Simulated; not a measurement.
Run report: SiH6O, nudged elastic band

- system: SiH6O
- method: RKS PBE/def2-mTZVP

It belongs to a series of runs on one base structure; here: band between the two ends. Figures and captions count atoms from 1; the log counts them from 0 in places.

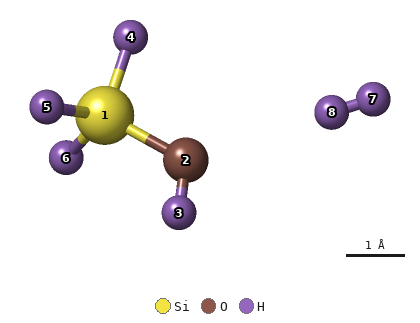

The input geometry (ball-and-stick view, seen at a tilt; atoms are numbered from 1 in the order of the input). Bond lengths as drawn: H–H 0.75 Å, H–O 0.97 Å, H–Si 1.49 to 1.50 Å and O–Si 1.68 Å.

Input
```yaml
crystal:
  periodic: [false, false, false]
  atoms:
    - { symbol: Si, position_ang: [-0.443144, 0.468878, -0.203447] }
    - { symbol: O, position_ang: [-0.276907, -0.418904, 1.210578] }
    - { symbol: H, position_ang: [-1.030065, -0.377443, 1.825491] }
    - { symbol: H, position_ang: [0.825057, 0.243457, -0.955283] }
    - { symbol: H, position_ang: [-0.620284, 1.934973, 0.070044] }
    - { symbol: H, position_ang: [-1.612679, 0.006268, -1.024019] }
    - { symbol: H, position_ang: [2.217394, -2.5508, 2.124365] }
    - { symbol: H, position_ang: [1.671028, -2.075827, 1.920171] }
basis:
  gaussian: { orbitals: def2-mTZVP }
hamiltonian:
  xc: pbe
neb:
  order_check: false
  images: 5
  f_tol: 0.05
  max_iterations: 60
  final_atoms:
    - { symbol: Si, position_ang: [0.42437001, 0.13386381, -0.48841525] }
    - { symbol: O, position_ang: [-0.43026045, -0.74664449, 2.47791891] }
    - { symbol: H, position_ang: [-1.23373952, -1.27867287, 2.3281897] }
    - { symbol: H, position_ang: [0.82747866, 0.50829805, -1.88363174] }
    - { symbol: H, position_ang: [0.38981785, 1.36885396, 0.34846013] }
    - { symbol: H, position_ang: [-0.92660599, -0.50425058, -0.55047603] }
    - { symbol: H, position_ang: [1.43107301, -0.83777822, 0.04001662] }
    - { symbol: H, position_ang: [0.24826643, -1.41306766, 2.69583766] }
  initial_path:
    images:
      - { positions_ang: [[-0.443144, 0.468878, -0.203447], [-0.276907, -0.418904, 1.210578], [-1.030065, -0.377443, 1.825491], [0.825057, 0.243457, -0.955283], [-0.620284, 1.934973, 0.070044], [-1.612679, 0.006268, -1.024019], [2.217394, -2.5508, 2.124365], [1.671028, -2.075827, 1.920171]] }
      - { positions_ang: [[-0.28612519, 0.3503135, -0.11083483], [-0.18227591, -0.36582585, 1.49696686], [-0.99389423, -0.43190331, 2.00046827], [1.01904947, 0.20113109, -0.77191306], [-0.60686045, 1.76138519, -0.01447634], [-1.31740287, -0.30359427, -0.88996263], [1.76260847, -2.17204492, 1.53697937], [1.3353007, -1.80885943, 1.72067236]] }
      - { positions_ang: [[-0.12910638, 0.23174901, -0.01822267], [-0.08764482, -0.31274771, 1.78335572], [-0.95772345, -0.48636361, 2.17544553], [1.21304195, 0.15880518, -0.58854312], [-0.5934369, 1.58779737, -0.09899667], [-1.02212674, -0.61345655, -0.75590625], [1.30782294, -1.79328984, 0.94959374], [0.99957341, -1.54189185, 1.52117372]] }
      - { positions_ang: [[0.02791243, 0.11318451, 0.0743895], [0.00698628, -0.25966956, 2.06974459], [-0.92155268, -0.54082392, 2.3504228], [1.40703442, 0.11647927, -0.40517318], [-0.58001335, 1.41420956, -0.18351701], [-0.72685061, -0.92331882, -0.62184988], [0.85303741, -1.41453476, 0.36220811], [0.66384611, -1.27492428, 1.32167507]] }
      - { positions_ang: [[0.16006496, 0.12007761, -0.11321209], [-0.13876263, -0.42199454, 2.20580269], [-1.02561496, -0.78677357, 2.34301177], [1.21384917, 0.24708553, -0.8979927], [-0.25673628, 1.39909103, -0.0061913], [-0.79343574, -0.78362941, -0.59805859], [1.04571594, -1.22228258, 0.25481095], [0.52531955, -1.32097207, 1.77972927]] }
      - { positions_ang: [[0.29221748, 0.12697071, -0.30081367], [-0.28451154, -0.58431952, 2.3418608], [-1.12967724, -1.03272322, 2.33560073], [1.02066391, 0.37769179, -1.39081222], [0.06654078, 1.38397249, 0.17113442], [-0.86002087, -0.64393999, -0.57426731], [1.23839448, -1.0300304, 0.14741379], [0.38679299, -1.36701987, 2.23778346]] }
      - { positions_ang: [[0.42437001, 0.13386381, -0.48841525], [-0.43026045, -0.74664449, 2.47791891], [-1.23373952, -1.27867287, 2.3281897], [0.82747866, 0.50829805, -1.88363174], [0.38981785, 1.36885396, 0.34846013], [-0.92660599, -0.50425058, -0.55047603], [1.43107301, -0.83777822, 0.04001662], [0.24826643, -1.41306766, 2.69583766]] }
```

Run on 1 thread of Arm Neoverse V2, 24 GiB of memory available, shared host.

Launch command:
```bash
dft run input.yaml --threads 1 --pin off --max-ram 2048MiB --backend cpu --events-out ev --progress --plain --runs-dir out
```

Output
```
Engine: dft, aarch64-unknown-linux-gnu
Functional definition: PBE
  parameter kappa = 0.804
  parameter beta = 0.06672455060314922
  exchange = pbe_x(kappa = kappa, mu = beta*pi^2/3)
  correlation = pbe_c(beta = beta)
630 factors; their error is unknown
mean field evaluation 1: about -10010.5424 eV, gradient 6.0e1 eV
mean field evaluation 2: about -9977.0785 eV, gradient 1.4e2 eV
mean field evaluation 4: about -10016.5430 eV, gradient 2.9e0 eV
mean field evaluation 8: about -10016.5691 eV, gradient 2.9e-2 eV
mean field evaluation 16: about -10016.5508 eV, gradient 4.5e-5 eV
mean field -10016.55081539 eV, -368.1014530036 hartree, gradient 4.5e-5 eV, S^2 0.000000; 0 other end points of the search recorded, 0 dependent functions left out
the calculation of the forces begins
reference -10016.55085889 eV, -368.1014546023 hartree; 14, 14 occupied and 50, 50 virtual orbitals, 630 factors
630 factors; their error is unknown
mean field -10016.07031476 eV, -368.0837949311 hartree, gradient 2.2e-5 eV, S^2 0.000000; 0 other end points of the search recorded, 0 dependent functions left out
[... from here on the field's lines of each further geometry are left out, up to the last ...]
NEB iter   1: max|band force component| = 7.049e0 eV/Å  barrier→ = 3.3344 eV  barrier← = 2.8539 eV  Δτ_max = 0.2000 Å  (167 SCF iters)
NEB iter   2: max|band force component| = 2.358e0 eV/Å  barrier→ = 1.9778 eV  barrier← = 1.4973 eV  Δτ_max = 0.2000 Å  (135 SCF iters)
NEB iter   3: max|band force component| = 1.780e0 eV/Å  barrier→ = 1.6304 eV  barrier← = 1.1499 eV  Δτ_max = 0.1923 Å  (141 SCF iters)
NEB iter   4: max|band force component| = 7.399e-1 eV/Å  barrier→ = 1.5011 eV  barrier← = 1.0206 eV  Δτ_max = 0.1467 Å  (127 SCF iters)
NEB iter   5: max|band force component| = 6.680e-1 eV/Å  barrier→ = 1.3794 eV  barrier← = 0.8989 eV  CI = image 4  Δτ_max = 0.2000 Å  (128 SCF iters)
NEB iter   6: max|band force component| = 1.135e0 eV/Å  barrier→ = 1.6233 eV  barrier← = 1.1428 eV  CI = image 4  Δτ_max = 0.2000 Å  (128 SCF iters)
NEB iter   7: max|band force component| = 1.100e0 eV/Å  barrier→ = 2.0170 eV  barrier← = 1.5365 eV  CI = image 4  Δτ_max = 0.2000 Å  (131 SCF iters)
NEB iter   8: max|band force component| = 1.270e0 eV/Å  barrier→ = 2.2035 eV  barrier← = 1.7230 eV  CI = image 4  Δτ_max = 0.1001 Å  (131 SCF iters)
NEB iter   9: max|band force component| = 9.524e-1 eV/Å  barrier→ = 2.1658 eV  barrier← = 1.6853 eV  CI = image 4  Δτ_max = 0.1438 Å  (128 SCF iters)
NEB iter  10: max|band force component| = 6.148e-1 eV/Å  barrier→ = 2.1219 eV  barrier← = 1.6414 eV  CI = image 4  Δτ_max = 0.1189 Å  (127 SCF iters)
NEB iter  11: max|band force component| = 5.574e-1 eV/Å  barrier→ = 2.0976 eV  barrier← = 1.6171 eV  CI = image 4  Δτ_max = 0.1886 Å  (126 SCF iters)
NEB iter  12: max|band force component| = 2.558e-1 eV/Å  barrier→ = 2.0900 eV  barrier← = 1.6095 eV  CI = image 4  Δτ_max = 0.1842 Å  (131 SCF iters)
NEB iter  13: max|band force component| = 3.219e-1 eV/Å  barrier→ = 2.0873 eV  barrier← = 1.6068 eV  CI = image 4  Δτ_max = 0.0966 Å  (132 SCF iters)
NEB iter  14: max|band force component| = 1.567e-1 eV/Å  barrier→ = 2.0860 eV  barrier← = 1.6055 eV  CI = image 4  Δτ_max = 0.1974 Å  (129 SCF iters)
NEB iter  15: max|band force component| = 1.416e-1 eV/Å  barrier→ = 2.0856 eV  barrier← = 1.6051 eV  CI = image 4  Δτ_max = 0.0968 Å  (130 SCF iters)
NEB iter  16: max|band force component| = 6.758e-2 eV/Å  barrier→ = 2.0859 eV  barrier← = 1.6054 eV  CI = image 4  Δτ_max = 0.0869 Å  (118 SCF iters)
the calculation of the forces begins
reference -10016.02606838 eV, -368.0821689068 hartree; 14, 14 occupied and 50, 50 virtual orbitals, 630 factors
630 factors; their error is unknown
mean field -10014.46506831 eV, -368.0248032120 hartree, gradient 6.7e-6 eV, S^2 0.000000; 1 other end points of the search recorded, 0 dependent functions left out
the calculation of the forces begins
reference -10014.46510443 eV, -368.0248045394 hartree; 14, 14 occupied and 50, 50 virtual orbitals, 630 factors
NEB iter  17: max|band force component| = 3.280e-2 eV/Å  barrier→ = 2.0857 eV  barrier← = 1.6052 eV  CI = image 4  Δτ_max = 0.0000 Å  (245 SCF iters)
```

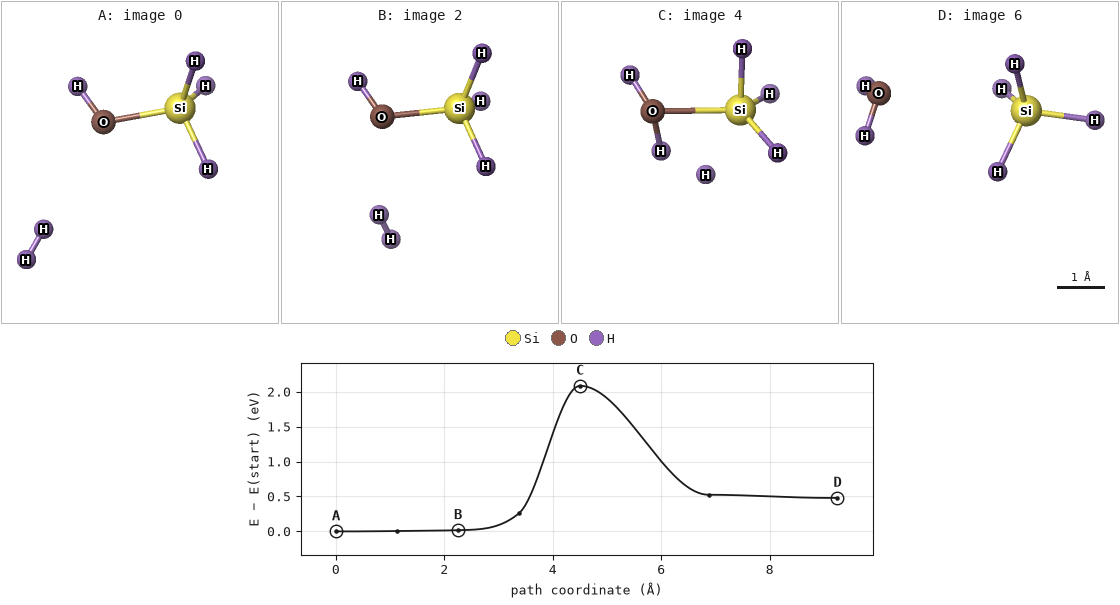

Images of the last band (counted from 0; ball-and-stick, seen at a tilt) above the energy along the path; the line is a cubic interpolation that uses the forces. The highest image is number 4, 2.086 eV above the start and 1.605 eV above the end (the climbing image); the end lies 0.480 eV above the start. The path is 9.25 Å long. The band converged in 17 iterations.

```
Total energy: -10014.46510443 eV, -368.0248045394 hartree
Atom 0 at     0.096619    -0.049567     0.021479 Å, force    -0.001427     0.004342    -0.009725 eV/Å
Atom 1 at     0.121125    -0.304787     1.915549 Å, force     0.028819     0.005389     0.010872 eV/Å
Atom 2 at    -0.759718    -0.336047     2.347837 Å, force    -0.015429    -0.007424    -0.005478 eV/Å
Atom 3 at     1.372941     0.431494    -0.588152 Å, force    -0.007661    -0.005296     0.006815 eV/Å
Atom 4 at    -0.703077     1.219828     0.248151 Å, force     0.000725    -0.004202     0.000956 eV/Å
Atom 5 at    -0.785764    -0.820672    -0.913752 Å, force     0.002256     0.002182     0.003362 eV/Å
Atom 6 at     0.863304    -1.612739     0.440361 Å, force     0.002156    -0.006935     0.004095 eV/Å
Atom 7 at     0.524972    -1.296907     1.496426 Å, force    -0.009440     0.011944    -0.010896 eV/Å
Dipole moment:    -0.271698    -0.087790     0.322794 e Å
this run last wrote the band of iteration 17 to [file]
```

The last band as extended XYZ (Å, eV, eV/Å)
```
8
Properties=species:S:1:pos:R:3:forces:R:3 image=0 energy=-10016.55082
Si   -0.4431    0.4689   -0.2034   -0.0065   0.0079  -0.0050
O    -0.2769   -0.4189    1.2106   -0.0220   0.0155  -0.0061
H    -1.0301   -0.3774    1.8255    0.0131  -0.0076   0.0014
H     0.8251    0.2435   -0.9553   -0.0056   0.0007   0.0013
H    -0.6203    1.9350    0.0700    0.0029  -0.0239  -0.0030
H    -1.6127    0.0063   -1.0240    0.0176   0.0071   0.0114
H     2.2174   -2.5508    2.1244   -0.0141   0.0130  -0.0058
H     1.6710   -2.0758    1.9202    0.0146  -0.0127   0.0058
8
Properties=species:S:1:pos:R:3:forces:R:3 image=1 energy=-10016.54617
Si   -0.3710    0.4455   -0.0955   -0.0023   0.0007  -0.0014
O    -0.2401   -0.1264    1.4759    0.0029  -0.0007   0.0002
H    -1.0640   -0.1451    1.9927   -0.0010  -0.0019  -0.0024
H     1.0202    0.4320   -0.6317   -0.0010  -0.0009  -0.0017
H    -0.9219    1.8406   -0.1381    0.0008   0.0012   0.0018
H    -1.2509   -0.4259   -0.9426   -0.0027   0.0032  -0.0015
H     2.0286   -2.6747    1.6260    0.0010  -0.0006   0.0042
H     1.5295   -2.1155    1.6813    0.0024  -0.0009   0.0009
8
Properties=species:S:1:pos:R:3:forces:R:3 image=2 energy=-10016.53358
Si   -0.2407    0.4127    0.0549   -0.0056   0.0046  -0.0020
O    -0.1685    0.0775    1.6972   -0.0007   0.0044  -0.0006
H    -1.0241   -0.0415    2.1444   -0.0027   0.0014  -0.0027
H     1.1747    0.6207   -0.3653   -0.0033   0.0036  -0.0004
H    -1.0454    1.6477   -0.2236   -0.0018   0.0069  -0.0019
H    -0.8409   -0.7175   -0.7284   -0.0041   0.0047  -0.0007
H     1.6142   -2.6623    1.0131    0.0106  -0.0168   0.0066
H     1.2611   -2.1067    1.3756    0.0076  -0.0088   0.0017
8
Properties=species:S:1:pos:R:3:forces:R:3 image=3 energy=-10016.29281
Si   -0.0760    0.2390    0.1349   -0.1241   0.1869   0.0729
O    -0.0376   -0.0482    1.7993   -0.0526   0.1426  -0.0673
H    -0.8983   -0.1856    2.2313   -0.0440   0.0835  -0.0525
H     1.3311    0.4266   -0.3324   -0.0526  -0.0004   0.1348
H    -0.8545    1.4901   -0.0647   -0.0933   0.1872  -0.1565
H    -0.7106   -0.8378   -0.7018   -0.0024   0.0175   0.1524
H     1.1108   -2.0787    0.6259    0.1377  -0.2992   0.0821
H     0.8656   -1.7749    1.2754    0.2313  -0.3181  -0.1659
8
Properties=species:S:1:pos:R:3:forces:R:3 image=4 energy=-10014.46507
Si    0.0966   -0.0496    0.0215   -0.0014   0.0043  -0.0097
O     0.1211   -0.3048    1.9155    0.0288   0.0054   0.0109
H    -0.7597   -0.3360    2.3478   -0.0154  -0.0074  -0.0055
H     1.3729    0.4315   -0.5882   -0.0077  -0.0053   0.0068
H    -0.7031    1.2198    0.2482    0.0007  -0.0042   0.0010
H    -0.7858   -0.8207   -0.9138    0.0023   0.0022   0.0034
H     0.8633   -1.6127    0.4404    0.0022  -0.0069   0.0041
H     0.5250   -1.2969    1.4964   -0.0094   0.0119  -0.0109
8
Properties=species:S:1:pos:R:3:forces:R:3 image=5 energy=-10016.02603
Si    0.2365   -0.0248   -0.7062    0.0075  -0.0165   0.0182
O    -0.0384   -0.9615    3.1974   -0.0042  -0.0049   0.0367
H    -0.7835   -0.4028    2.9090    0.0214  -0.0072  -0.0139
H     1.3468    0.7114   -1.3816   -0.0001   0.0071   0.0035
H    -0.4770    0.8867    0.2429    0.0034  -0.0061  -0.0146
H    -0.7263   -0.5491   -1.7207   -0.0059   0.0016  -0.0074
H     0.8064   -1.1763    0.0676   -0.0076   0.0135  -0.0065
H     0.3659   -1.2530    2.3595   -0.0146   0.0124  -0.0160
8
Properties=species:S:1:pos:R:3:forces:R:3 image=6 energy=-10016.07032
Si    0.4244    0.1339   -0.4884   -0.0011  -0.0008   0.0005
O    -0.4303   -0.7466    2.4779    0.0163  -0.0231   0.0060
H    -1.2337   -1.2787    2.3282    0.0025   0.0035   0.0000
H     0.8275    0.5083   -1.8836    0.0000   0.0003  -0.0003
H     0.3898    1.3689    0.3485    0.0004  -0.0004   0.0000
H    -0.9266   -0.5043   -0.5505    0.0013  -0.0001   0.0002
H     1.4311   -0.8378    0.0400   -0.0003   0.0009  -0.0008
H     0.2483   -1.4131    2.6958   -0.0191   0.0196  -0.0055
```

Summary

| quantity | value |
| --- | --- |
| outcome | converged |
| highest image above the start | 2.086 eV |
| highest image above the end | 1.605 eV |
| wall time | 93 s |
| peak memory | 0.1 GiB |

Whether the highest image is a saddle point, and of what order, was not checked.
